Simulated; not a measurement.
Am⁸⁰⁺ (Z = 95, 15 electrons); electrons: [Ne] 3s2 3p3 (3p1/2: 2, 3p3/2: 1). Computed with the in-house radial solver: Dirac Kohn-Sham, PBE, spin-unpolarised, spherical densities, point nucleus.

Wanted: the number of electrons inside radius r (solid) and the radial density 4πr²ρ (dashed).

The count levels off at 15 electrons. Half of them lie within 0.0549 bohr, 90 % within 0.153 bohr and 99 % within 0.229 bohr. The radial density has a minimum at 0.0183 bohr, where the count stands at 2.2; this parts the shells that the density resolves.

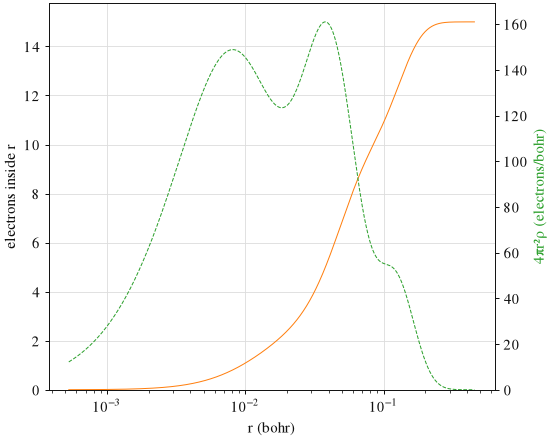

The run behind this took 0.09 s of wall time on one thread (processor not recorded).
